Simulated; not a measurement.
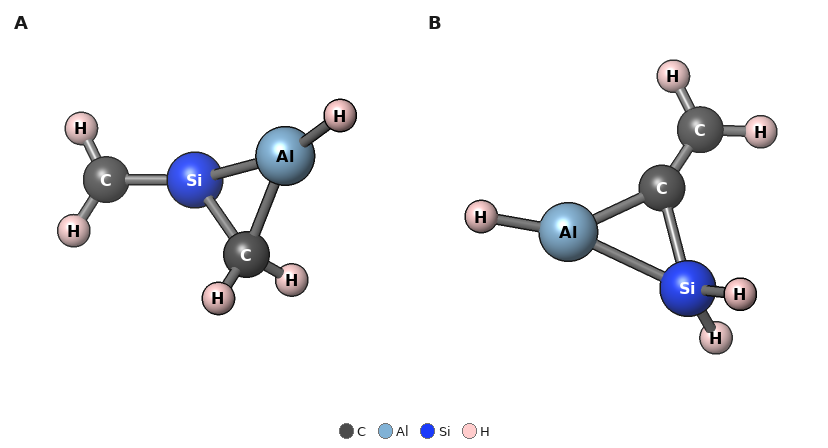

2 stationary structures of one formula. Geometries: PBE0-D4/def2-TZVP. Electronic energies: RHF-CCSD(T) (frozen core)/def2-TZVPP, without zero-point energy. No frequency run is at hand to confirm each as a minimum. Each is one conformer, not always the lowest.

Which is lowest in energy, and by how much?

Answer. B is lowest; A lies 16.9 kJ/mol above it.

Give E(B) − E(A) in kJ/mol at these levels too: PBE-D4/def2-TZVPP; RHF-CCSD(T) (frozen core)/def2-TZVPP; ωB97M-V/def2-TZVPP; B3LYP-D4/def2-TZVPP; PBE0-D4/def2-TZVPP; r2SCAN-D4/def2-TZVPP; PBE0-D4/def2-TZVP.

```
                               level  E(B) − E(A) (kJ/mol)
                   PBE-D4/def2-TZVPP                  −7.3
RHF-CCSD(T) (frozen core)/def2-TZVPP                 −16.9
                  ωB97M-V/def2-TZVPP                 −18.2
                 B3LYP-D4/def2-TZVPP                 −22.0
                  PBE0-D4/def2-TZVPP                 −14.1
                r2SCAN-D4/def2-TZVPP                  −9.9
                   PBE0-D4/def2-TZVP                 −15.7
```

Timing: 14 timed runs behind this (inputs of 9 atoms) took 3 s to 1.9 min of wall time each (median 6.8 s), on 2 threads of Arm Neoverse V1. Among them: PBE-D4/def2-TZVPP (2 runs), 3 s each; PBE0-D4/def2-TZVP, 1.9 min. This isn't a like-for-like benchmark. The hosts were shared with other jobs. The program was a development build.
